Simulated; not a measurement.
# Simulated STM of Ga2Se2, 2 layers, AA', part 3 of 3

What would an STM show on Ga2Se2, 2 layers, AA' at several biases?

Plane-wave DFT, r2SCAN-D4, built-in PAW (the session's first sound run).

So far. Step 2 (Relaxing the slab): The lattice constant a goes from 3.822 to 3.755 Å. Step 3 (Images and spectra): Over the biases and setpoints the corrugation runs from 0.053 to 0.36 Å.

## 4. The same run with other settings

Level of this step: plane-wave DFT, r2SCAN-D4, built-in PAW; Tersoff-Hamann images.

A run with a changed input: it repeats the earlier run that gave the images with kpoints.mp_grid.grid from [18, 18, 1] to [5, 5, 1]; its output block differs too.

input.yaml reads:

```yaml
crystal:
  lattice:
    - [3.7547776314, 0.0, 0.0]
    - [-1.8773888157, 3.2517328144, 0.0]
    - [0.0, 0.0, 29.8525942894]
  atoms:
    - { symbol: Se, position: [0.3333333333, 0.6666666667, 0.2847323726] }
    - { symbol: Ga, position: [0.0, 0.0, 0.3234867138] }
    - { symbol: Ga, position: [0.0, 0.0, 0.4049510051] }
    - { symbol: Se, position: [0.3333333333, 0.6666666667, 0.4436545845] }
    - { symbol: Se, position: [0.0, 0.0, 0.5563454155] }
    - { symbol: Ga, position: [0.3333333333, 0.6666666667, 0.5950489949] }
    - { symbol: Ga, position: [0.3333333333, 0.6666666667, 0.6765132862] }
    - { symbol: Se, position: [0.0, 0.0, 0.7152676274] }
kpoints:
  mp_grid: { grid: [5, 5, 1] }
hamiltonian:
  xc: r2scan
  dispersion: d4
scf:
  occupations: { method: fermi_dirac, width: 0.05 }
  convergence: { dr2_threshold: 1.0e-09 }
  n_extra_bands: 15
efield:
  axis: 3
  dipole_correction: true
  ramp_position: 0.97
  ramp_width: 0.06
output:
  band_densities: [{ e_range: [-2.0, 0] }, { e_range: [0, 2.0] }]
  write_potential: true
  write_density: true
  volumetric_format: npy
```

Command:

```console
> dft run input.yaml --threads 4 --pin off --max-ram 6144MiB --backend cpu --events-out ev --progress --plain --runs-dir out
```

Numbers of over 12 decimals in the logs are rounded to 6 here.

The log of the run:

```text
[...]
Crystal: 8 atoms, lattice volume = 364.486 Å³
Basis set: ecut = 500 eV, 9193 PW (Γ), exchange–correlation on 120×120×900 points (64 copies of the dense FFT grid, shifted against one another)
Bands: 73, of which v1, the nominal top of the filled ones, is band 58 counted from 1 (57 counted from 0)
Symmetry: 6 space group operations
k-points: 5 of 25 (time reversal used)
[...]
SCF iter   1: F=—  HF=-37079.874661 eV  |F-HF|=—  |Δ(HF+E_count)|=         —  Δρ=5.95e-3  dr2=7.21e-2  dr2_τ=2.03e-2  ethr=1.77e-3  p=0.000 e·Å  D=1.24e-13 V/Å  ΔV_dip=-0.00 eV  dr2_dipole=4.23e-8  V_vac-E_F(+/−)=4.86/4.86 eV  ⟨swp⟩=6.6  Hψ=1455  notcnv=0  defer=7
[...]
SCF iter  12: F=-37079.916586 eV  HF=-37079.916586 eV  |F-HF|=1.53e-10  |Δ(HF+E_count)|=   1.50e-9  Δρ=1.56e-7  dr2=2.60e-10  dr2_τ=2.67e-12  ethr=1.00e-12  p=-0.000 e·Å  D=-4.39e-8 V/Å  ΔV_dip=0.00 eV  dr2_dipole=1.69e-13  V_vac-E_F(+/−)=4.69/4.69 eV  ⟨swp⟩=3.0  Hψ=993  notcnv=0
SCF 1 converged in 12 iterations: F = -37079.916586 eV  dr2 = 2.60e-10
[...]
SCF converged after 12 iterations
[...]
Free energy (F): -37079.916586 eV
[...]
Internal energy: -37079.916586 eV  (E = F + TS)
E sigma→0 (E₀):  -37079.916586 eV
Fermi energy:    1.963424 eV
Dipole field:    D = 0.000000 V/Å  (p = 0.000001 e·Å, saw-weighted, corrected)
Work function:   Φ+ = 4.6915 eV   Φ− = 4.6915 eV
[...]
--- Band table (eV; the first three rows and the last of 5) ---
  k-point 0: bands = [... 54 lower, 0.0835, 0.0835, 0.2010, 0.9100, 3.0296, 3.4528, 4.0792, 4.1400, ... 11 higher]
  k-point 1: bands = [... 54 lower, -0.4821, -0.4228, 0.4082, 0.7513, 3.9843, 4.1320, 4.2437, 4.3365, ... 11 higher]
  k-point 2: bands = [... 54 lower, -1.1422, -1.0722, -0.4960, -0.3363, 3.1454, 3.3164, 3.4298, 3.6194, ... 11 higher]
  k-point 4: bands = [... 54 lower, -1.0966, -1.0333, -0.8298, -0.7182, 3.6245, 3.7436, 4.0767, 4.3498, ... 11 higher]
--- Band densities, each state counted as filled ---
  window                                       electrons  max residual (eV)  cut levels
  e_range: [-2, 0]                              2.400000             1.1e-6           0
  e_range: [0, 2]                               3.040000             1.1e-4           0
```

Wall time 16 s (4 threads of Arm Neoverse V1, shared host); peak memory 1.5 GiB.

| quantity | this run | earlier run | difference |
| --- | --- | --- | --- |
| ionisation energy, upper face (eV) | 5.745 | 5.725 | 0.020 |
| electron affinity, upper face (eV) | 3.625 | 3.632 | -0.0065 |
| gap on the k-mesh (eV) | 2.120 | 2.093 | 0.027 |
| decay constant at -2 V (Å⁻¹) | 1.308 | 1.300 | 0.0075 |
| corrugation at -2 V, setpoint from 3.5 Å (Å) | 0.3092 | 0.2955 | 0.014 |
| decay constant at +2 V (Å⁻¹) | 1.113 | 1.042 | 0.071 |
| corrugation at +2 V, setpoint from 3.5 Å (Å) | 0.2020 | 0.1243 | 0.078 |

What moves beyond 0.01 in its unit (for the dipole 0.5 % and 5e-5 e·Å, for corrugations under 0.1 Å a tenth of their size): corrugation at +2 V, setpoint from 3.5 Å (+0.0778 Å), decay constant at +2 V (+0.0712 Å⁻¹), gap on the k-mesh (+0.0268 eV), ionisation energy, upper face (+0.0204 eV) and corrugation at -2 V, setpoint from 3.5 Å (+0.0137 Å).

The change shows in the results, which are not taken further.

## 5. Varying the input: scf.n_extra_bands = 8

Another changed input: it repeats the earlier run that gave the images with scf.n_extra_bands from 15 to 8; its output block differs too.

input.yaml, as its differences from that of step 4:

```diff
@@ -15,3 +15,3 @@
 kpoints:
-  mp_grid: { grid: [5, 5, 1] }
+  mp_grid: { grid: [18, 18, 1] }
 hamiltonian:
@@ -22,3 +22,3 @@
   convergence: { dr2_threshold: 1.0e-09 }
-  n_extra_bands: 15
+  n_extra_bands: 8
 efield:
```

The log of the run:

```text
[...]
Crystal: 8 atoms, lattice volume = 364.486 Å³
Basis set: ecut = 500 eV, 9193 PW (Γ), exchange–correlation on 120×120×900 points (64 copies of the dense FFT grid, shifted against one another)
Bands: 66, of which v1, the nominal top of the filled ones, is band 58 counted from 1 (57 counted from 0)
Symmetry: 6 space group operations
k-points: 37 of 324 (time reversal used)
[...]
SCF iter   1: F=—  HF=-37079.939349 eV  |F-HF|=—  |Δ(HF+E_count)|=         —  Δρ=5.86e-3  dr2=6.75e-2  dr2_τ=1.96e-2  ethr=1.77e-3  p=0.000 e·Å  D=1.24e-13 V/Å  ΔV_dip=-0.00 eV  dr2_dipole=4.96e-9  V_vac-E_F(+/−)=4.80/4.80 eV  ⟨swp⟩=7.3  Hψ=9563  notcnv=0
[...]
SCF iter  11: F=-37079.979671 eV  HF=-37079.979671 eV  |F-HF|=6.18e-10  |Δ(HF+E_count)|=   1.80e-9  Δρ=3.22e-7  dr2=7.72e-10  dr2_τ=1.28e-11  ethr=1.00e-12  p=-0.000 e·Å  D=-1.84e-6 V/Å  ΔV_dip=0.00 eV  dr2_dipole=2.35e-10  V_vac-E_F(+/−)=4.64/4.64 eV  ⟨swp⟩=8.8  Hψ=8537  notcnv=0
SCF 1 converged in 11 iterations: F = -37079.979671 eV  dr2 = 7.72e-10
[...]
NSCF: frozen V_eff on 26 k-points
efield: sawtooth ramp at fractional position 0.9700 (kept from the solve that this one continues, or follows in the run), width 0.0600; the density the first Hamiltonian is built on has a dipole p = -0.000 e·Å; the dipole correction subtracts the counter field D = -1.84e-6 V/Å, which shifts the + side's vacuum level by +0.00 eV against the − side's; the planar-averaged density in the ramp window peaks in size at 5.5e-7 e/Å³
[...]
SCF converged after 11 iterations
Free energy (F): -37079.979671 eV
[...]
Internal energy: -37079.979671 eV  (E = F + TS)
E sigma→0 (E₀):  -37079.979671 eV
Fermi energy:    2.017829 eV
Dipole field:    D = 0.000013 V/Å  (p = 0.000027 e·Å, saw-weighted, corrected)
Work function:   Φ+ = 4.6376 eV   Φ− = 4.6380 eV
[...]
--- Band table (eV; the first three rows and the last of 37) ---
  k-point 0: bands = [... 54 lower, 0.0753, 0.0753, 0.1960, 0.9043, 3.0238, 3.4465, 4.0737, 4.1344, ... 4 higher]
  k-point 1: bands = [... 54 lower, -0.0167, 0.0266, 0.3158, 0.9276, 3.2737, 3.6471, 4.2945, 4.3547, ... 4 higher]
  k-point 2: bands = [... 54 lower, -0.1576, -0.1082, 0.3929, 0.9220, 3.7684, 4.0405, 4.5815, 4.6673, ... 4 higher]
  k-point 36: bands = [... 54 lower, -1.1250, -1.1250, -0.8407, -0.8407, 3.2831, 3.5496, 4.4429, 4.4430, ... 4 higher]
--- Band densities, each state counted as filled ---
  window                                       electrons  max residual (eV)  cut levels
  e_range: [-2, 0]                              1.814815             2.1e-6           0
  e_range: [0, 2]                               4.111111             5.0e-5           0
```

Run time: 96 s. Hardware: 4 threads; peak memory 2.2 GiB.

This step gave:

```yaml
dipole_along_the_normal: 2.71e-5 e·Å
ionisation_energy_upper_face: 5.724 eV
```

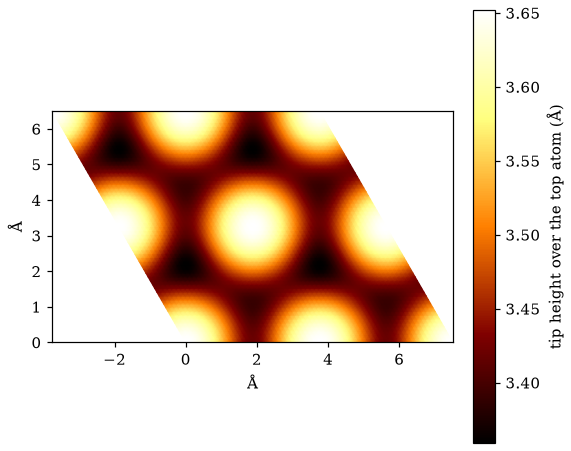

Tip height over the top atom over a1 and a2. Constant current at the density 2.247e-05 e/Å^3, sample bias -2 V. The cell is repeated, with its origin at the lower left corner.

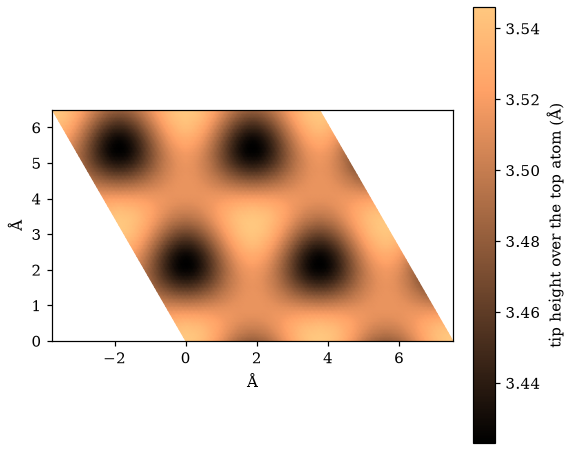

Tip height over the top atom over a1 and a2. Constant current at the density 6.608e-05 e/Å^3, sample bias +2 V. The cell is repeated, with its origin at the lower left corner.

| quantity | this run | earlier run | difference |
| --- | --- | --- | --- |
| ionisation energy, upper face (eV) | 5.724 | 5.725 | -1.8e-4 |
| electron affinity, upper face (eV) | 3.632 | 3.632 | -1.8e-4 |
| gap on the k-mesh (eV) | 2.093 | 2.093 | 7.8e-7 |
| decay constant at -2 V (Å⁻¹) | 1.300 | 1.300 | 8.9e-6 |
| corrugation at -2 V, setpoint from 3.5 Å (Å) | 0.2955 | 0.2955 | 6.1e-6 |
| decay constant at +2 V (Å⁻¹) | 1.042 | 1.042 | 1.4e-5 |
| corrugation at +2 V, setpoint from 3.5 Å (Å) | 0.1243 | 0.1243 | 7.1e-6 |

Nothing in the table moves by 0.01 in its unit. The run took 11 SCF cycles against 15.

## 6. What came out

```
ionisation energy, upper face                                         : 5.72 eV
filled states, sample bias -1.2 V, setpoint the mean density at 3.5 Å : corrugation 0.18 Å, highest over Se
filled states, sample bias -2 V, setpoint the mean density at 3.5 Å   : corrugation 0.30 Å, highest over Se
filled states, sample bias -2.8 V, setpoint the mean density at 3.5 Å : corrugation 0.36 Å, highest over Se
empty states, sample bias +1.2 V, setpoint the mean density at 3.5 Å  : corrugation 0.18 Å, highest over Se
empty states, sample bias +2 V, setpoint the mean density at 3.5 Å    : corrugation 0.12 Å, highest over Se
empty states, sample bias +2.8 V, setpoint the mean density at 3.5 Å  : corrugation 0.053 Å, highest over Se
```

**Reading.** The bright spots lie over Se in the filled states and over Se in the empty states, with corrugations from 0.053 to 0.36 Å. Between 3 and 5 Å the density falls as exp(−2κz) with κ from 0.95 to 1.34 Å⁻¹, so the current drops by a factor of 6.7 to 15 per ångström. Biases count from the Fermi level of the run, which lies in the gap, so windows that don't reach a band edge give no image. The Tersoff-Hamann model takes an s-wave tip and leaves out forces between tip and sample. Spin-orbit coupling is left out.

[Logs are printed without paths, hosts, clocks, repeated set-up lines and the standing remarks that a program may print on its own settings, such as how far it seeks lower states.]

[Hosts, paths, dates, database ids (printed as entryN), source tags and the programs' standing remarks are cut or masked in the printed files.]
